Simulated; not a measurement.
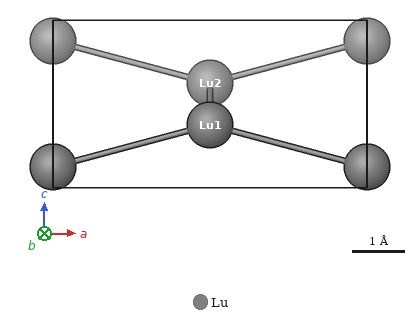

**Figure 1.** The input geometry (ball-and-stick view of the cell 2 times as large as that of the calculation, set on its symmetry axes, along the b axis; atoms are numbered from 1 in the order of the input). An atom can appear more than once, as a periodic image.

**Lu: single-point calculation**

The run: single-point calculation of Lu (I4₁/amd, 2 atoms in the cell). Method and program: DFT, PBE, all-electron PAW with datasets made for the crystal, scalar-relativistic.

It belongs to a series of runs on one base structure; here: volume scaled by 1, crystal datasets.

## Input file
```yaml
crystal:
  lattice:
    - [-3.0550243758, 3.0550243758, 1.6320536643]
    - [3.0550243758, -3.0550243758, 1.6320536643]
    - [3.0550243758, 3.0550243758, -1.6320536643]
  atoms:
    - { symbol: Lu, position: [-0.375, -0.125, -0.25] }
    - { symbol: Lu, position: [0.375, 0.125, 0.25] }
kpoints:
  mp_grid: { grid: [15, 15, 15] }
scf:
  occupations: { method: fermi_dirac, width: 0.05 }
hamiltonian:
  xc: pbe
  pseudopotentials: { kind: all_electron, datasets: crystal }
output:
  forces: true
  stress: true
  eigenvalues: true
```

Hardware: 1 thread of Intel Xeon (Granite Rapids), 32 GiB of memory available, shared host.

Launched with:
```bash
dft run input.yaml --threads 1 --pin off --max-ram 2048MiB --backend cpu --events-out ev --progress --plain --runs-dir out
```

## Output
```
hamiltonian.pseudopotentials.datasets: crystal makes datasets for this crystal and solves the spheres of its atoms anew in each pass: cutoff 340.0 eV, the density's 1360.0 eV; recipe 855de3248d0f.33, for an error of 0.50 meV an atom under PBE, 1.0 meV for the cell; an energy difference from a run of another recipe may be off by several times the error for the cell, under r2SCAN by more, where some 0.1 meV an atom stays at smaller errors; Lu in spheres of 1.376 Å, 25 of its electrons in bands
band count auto-derived: 35 (N_el = 50.0; filled up to band 25; 30 by the electrons, moments and atoms)
Engine: dft, x86_64-unknown-linux-gnu
Pseudopotentials: kind: all_electron
Pseudopotential: Lu, paw, valence charge 25, recommended cutoff 340 eV (normal), crystal/all_electron/pbe/scalar/gaussian/Lu, Koelling and Harmon's equation, gaussian nucleus
Functional definition: PBE
  parameter kappa = 0.804
  parameter beta = 0.06672455060314922
  exchange = pbe_x(kappa = kappa, mu = beta*pi^2/3)
  correlation = pbe_c(beta = beta)
Error: memory limit exceeded: the `scf loop` phase needs 2.12 GiB against the run's memory maximum of 2.00 GiB; largest carriers: site augmentations 1.55 GiB, unmodelled-tail allowance 0.28 GiB, wavefunctions 0.13 GiB, ion tables 0.10 GiB, density mixer 0.02 GiB; this run sums exchange and correlation above basis.xc_grid: 1 (its plan line states the level, which a resume's fixed deck keeps): xc box scratch, where this phase holds it, is freed by typing basis.xc_grid: 1 where that is served, the dense box, on which forces and the stress change with where the atoms sit on the grid; above 1 it holds sets of fields, each of the dense FFT grid's size, one where xc_sum_sets_ram_shed is told, and more where that grid is small for the threads, which a lower --threads can ease, or where more sets divide its points along the first axis more evenly among the threads; basis.xc_grid: 2 can take less where it holds more than four sets; beside a kernel that the sum folds it holds no such fields, which stand under nonlocal-correlation fold; on files that bring a core charge a lower level frees more under converged xc re-evaluation or converged xc re-evaluation excess, where this phase holds it, and far more under ion tables or, behind the SCF, source scf tables, which hold that charge on the exchange–correlation grid, the cube of the level in points for each point of the dense grid (where the key is left out runs that use forces, runs that use the stress, dielectric runs by a finite field, finite-displacement phonons, runs of phonons.displacement_patterns under a GGA or a meta-GGA, phonons by method: dfpt, dielectric runs by the response, runs on support functions, runs on PAW files under a meta-GGA or a hybrid on one, runs at kind: all_electron or under a hybrid on a GGA, runs under a text's formulas of a gradient, and runs on PAW files that evaluate rPW86 or Becke's exchange or LYP's correlation can take a finer level, which can go by the root key accuracy; a number is taken as typed; a frozen pass over a finer state takes that state's level too); a lower level also moves a phonon response's frequencies, a U that a linear-response series measures and a field's Born charges, by the response (dielectric, § Limitations, in the input reference) or by a finite field; with basis.ecutrho_ratio left out a phonons.method: dfpt run under a GGA can take a denser grid at level 1, and more memory; under checkpoint.post_process_only, output.atomic_orbital_hamiltonian's pass stands at its saved state's level: that level is lowered only in the run that saves the state, and a lower --threads takes less chiefly on a dense grid that is small for the threads; these 35 bands are the automatic count; the count by the electrons, moments and atoms is 30; an scf.n_extra_bands on which a cell solves 30 bands in all can need less memory (or more, where it leaves more of the atoms' orbitals to be made) and can leave out the levels over it with their charge, which can shift the free energy and, with no warning, what is differenced from one; wavefunction blocks cannot be spilled: a run that solves its atoms' spheres anew in each pass reads every wavefunction block at once
with nothing else changed it takes a maximum of at least 2.13 GiB, with nothing to spare, and 2.34 GiB leaves up to a tenth: --max-ram 2.34GiB where that set the maximum, else more of the term that did, and with no share typed, where 2.34 GiB is over 0.88 of the host's memory or its container's limit, a share of 0.88 or more that holds the maximum too (--max-ram-frac F), where one does; The budget is ten elevenths of this run's memory maximum, which was set by `override`, `--max-ram`. Only more of that lifts it, as far as the next of its terms, where there is one: `probe`, the memory found free on the host or within its container's limit (plus what this process already holds); `hard-limit-fraction`, `--max-ram-frac`'s share of the host's memory or its container's limit, at most the whole. Or run on fewer --threads (every phase holds memory for each worker), or reduce the deck (k-points, bands, cutoff, basis.xc_grid; a resume cannot: its deck is fixed); --dry-run prints the memory plan (there is none under scf.eigensolver.kind: dense, nor of a phonons: deck that is refused for the q-mesh of its integrals; under relax.cell it leaves out what runs after the relaxation; the manual's page Python interface lists what else it leaves out, under The engine at run.memory_plan())
```

## Outcome

- outcome: refused by the program
- space group (tolerance 0.01 Å): I4₁/amd (141)

The program refused the input: “memory limit exceeded: the `scf loop` phase needs 2.12 GiB against the run's memory maximum of 2.00 GiB; largest carriers: site augmentations 1.55 GiB, unmodelled-tail allowance 0.28 GiB, wavefunctions 0.13 GiB, ion tables 0.10 GiB, density mixer 0.02 GiB …”

Timing: the run behind this (2 atoms in its input) lasted 0.36 s of wall time on one thread of Intel Xeon 6975P-C (Granite Rapids). The machine was shared, so the time is rough. The program was a development build.
